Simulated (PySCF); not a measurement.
# One shape, several levels: C2H8N2 (1,1-dimethylhydrazine)

We compute a comparison of 6 runs (HF/STO-3G, HF/3-21G, BLYP/6-31G*, PBE0/6-31G*, TPSS/6-31G*, r2SCAN/6-31G*) of C2H8N2 (1,1-dimethylhydrazine). The job is set up through a Python script.

The calculation is run with PySCF 2.14.0.

3 further runs of the same task are left out: 3 set aside as unsound or not needed.

### 1 The structure to begin with

C2H8N2 has 12 atoms, charge 0, and is taken as a singlet. SMILES: `CN(C)N`. The shape is that of a PBE0-D4/def2-TZVP optimisation. This is a higher conformer, about 14 kJ/mol above the lowest found by a separate search.

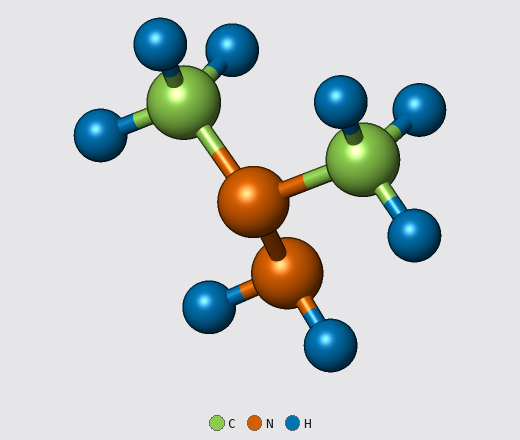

The structure, seen from a chosen angle (carbon green, nitrogen orange, hydrogen blue).

### 2 A single-point energy at HF/STO-3G (run 1)

start.xyz reads:

```xyz
12

C     -0.549700     1.026070    -0.590450
N      0.254390    -0.153100    -0.366640
C      0.946400    -0.058140     0.898070
N     -0.661470    -1.274130    -0.262710
H     -1.058670     0.950230    -1.555230
H     -1.310520     1.170400     0.194300
H      0.103620     1.899360    -0.624140
H      1.610560     0.807290     0.874430
H      1.561150    -0.949160     1.052020
H      0.253000     0.037910     1.749780
H     -1.081640    -1.360410    -1.185440
H     -0.067120    -2.096310    -0.183980
```

job.py reads:

```python
from pyscf import gto

mol = gto.Mole()
mol.atom = 'start.xyz'
mol.max_memory = 1860
mol.verbose = 3
mol.charge = 0
mol.basis = 'sto-3g'
mol.build()

mf = mol.RHF()
mf.conv_tol = 1e-10
mf.kernel()
if not mf.converged:
    mf = mf.newton().run(mf.mo_coeff, mf.mo_occ)

energy = mf.e_tot
print('E = %.10f Eh' % energy)
```

On the command line:

```bash
$ OMP_NUM_THREADS=1 python job.py
```

The program printed:

```text
converged SCF energy = -186.905242490849
E = -186.9052424908 Eh
```

Run time: 0.66 s. Hardware: 1 thread of Arm Neoverse V2, shared host; peak memory 0.12 GiB.

### 3 The energy at HF/3-21G (run 2)

input.xyz reads:

```xyz
12

C     -0.549700     1.026070    -0.590450
N      0.254390    -0.153100    -0.366640
C      0.946400    -0.058140     0.898070
N     -0.661470    -1.274130    -0.262710
H     -1.058670     0.950230    -1.555230
H     -1.310520     1.170400     0.194300
H      0.103620     1.899360    -0.624140
H      1.610560     0.807290     0.874430
H      1.561150    -0.949160     1.052020
H      0.253000     0.037910     1.749780
H     -1.081640    -1.360410    -1.185440
H     -0.067120    -2.096310    -0.183980
```

calc.py reads:

```python
from pyscf import gto, scf

molecule = gto.Mole()
molecule.atom = 'input.xyz'
molecule.basis = '3-21g'
molecule.verbose = 3
molecule.charge = 0
molecule.max_memory = 1860
molecule.spin = 0
molecule.build()

mf = scf.RHF(molecule)
mf.conv_tol = 1e-10
mf.kernel()
if not mf.converged:
    mf = mf.newton().run(mf.mo_coeff, mf.mo_occ)

e_final = mf.e_tot
print('E = %.10f Eh' % e_final)
```

On the command line:

```bash
$ OMP_NUM_THREADS=1 python calc.py
```

The program printed:

```text
converged SCF energy = -188.17389805504
E = -188.1738980550 Eh
```

It took 0.62 s on 1 thread of Arm Neoverse V2, shared host; peak memory 0.11 GiB.

Run 3 isn't shown in full; the table further down has it.

### 4 The energy at PBE0/6-31G(d) (spherical functions) (run 4)

input.py reads:

```python
from pyscf import gto, dft

molecule = gto.M(
    atom='''
C       -0.549700       1.026070      -0.590450
N        0.254390      -0.153100      -0.366640
C        0.946400      -0.058140       0.898070
N       -0.661470      -1.274130      -0.262710
H       -1.058670       0.950230      -1.555230
H       -1.310520       1.170400       0.194300
H        0.103620       1.899360      -0.624140
H        1.610560       0.807290       0.874430
H        1.561150      -0.949160       1.052020
H        0.253000       0.037910       1.749780
H       -1.081640      -1.360410      -1.185440
H       -0.067120      -2.096310      -0.183980
''',
    basis='6-31g*',
    charge=0,
    max_memory=1860,
    verbose=4,
)

mf = dft.RKS(molecule)
mf.xc = 'pbe0'
mf.grids.level = 5
mf.conv_tol = 1e-10
mf.kernel()
if not mf.converged:
    mf = mf.newton().run(mf.mo_coeff, mf.mo_occ)

e_final = mf.e_tot
print('E = %.10f Eh' % e_final)
```

On the command line:

```bash
$ OMP_NUM_THREADS=1 python input.py
```

The program printed:

```text
PySCF version 2.14.0

[... 79 lines left out ...]
converged SCF energy = -190.244027927214
E = -190.2440279272 Eh
```

Wall time 16 s (1 thread of Arm Neoverse V2, shared host); peak memory 0.37 GiB.

Run 5 isn't shown in full; the table further down has it.

### 5 A single-point energy at r2SCAN/6-31G(d) (spherical functions) (run 6)

Changes to input.xyz since step 3:

```diff
@@ -1,3 +1,3 @@
 12
-
+C2H8N2
 C     -0.549700     1.026070    -0.590450
```

run.py reads:

```python
from pyscf import gto, dft

mol = gto.M(
    atom='input.xyz',
    max_memory=1860,
    verbose=4,
    basis='6-31g*',
    spin=0,
)

mf = dft.RKS(mol, xc='r2scan')
mf.conv_tol = 1e-10
mf.grids.level = 5
mf.kernel()
if not mf.converged:
    mf = mf.newton().run(mf.mo_coeff, mf.mo_occ)

e_final = mf.e_tot
print('Final energy', e_final)
```

On the command line:

```bash
$ OMP_NUM_THREADS=1 python run.py
```

The program printed:

```text
PySCF version 2.14.0

[... 83 lines left out ...]
converged SCF energy = -190.348926114252
Final energy -190.34892611425227
```

Wall time 31 s (1 thread of Arm Neoverse V2, shared host); peak memory 0.41 GiB.

### 6 All runs side by side

| run | level | integration grid | energy (Eh) | dipole moment (D) | HOMO energy (eV) | LUMO energy (eV) | wall time |
| --- | --- | --- | --- | --- | --- | --- | --- |
| 1 | HF/STO-3G | – | -186.905242 | 0.36 | -7.17 | 15.43 | 0.66 s |
| 2 | HF/3-21G | – | -188.173898 | 0.47 | -8.77 | 6.87 | 0.62 s |
| 3 | BLYP/6-31G* (spherical functions) | 5 | -190.371519 | 0.69 | -3.63 | 1.49 | 15 s |
| 4 | PBE0/6-31G* (spherical functions) | 5 | -190.244028 | 0.61 | -5.27 | 2.48 | 16 s |
| 5 | TPSS/6-31G* (spherical functions) | 5 | -190.500362 | 0.65 | -3.88 | 1.80 | 32 s |
| 6 | r2SCAN/6-31G* (spherical functions) | 5 | -190.348926 | 0.67 | -4.08 | 2.07 | 31 s |

### 7 Outcome

| quantity | value |
| --- | --- |
| run 6: total energy | -190.34893 Eh |
| run 6: dipole moment | 0.67 D |
| run 6: HOMO energy | -4.08 eV |
| run 6: LUMO energy | 2.07 eV |
| run 6: HOMO–LUMO gap | 6.14 eV |

In words: The dipole moment (its size) runs from 0.36 D (HF/STO-3G) to 0.69 D (BLYP/6-31G*). The two ends differ in method and basis. The HOMO–LUMO gap runs from 5.11 eV (BLYP/6-31G*) to 22.60 eV (HF/STO-3G). Totals of different functionals can't be ranked against each other. In run 1 the basis is minimal, so the values are rough. All runs together took 94 s, the longest 32 s.
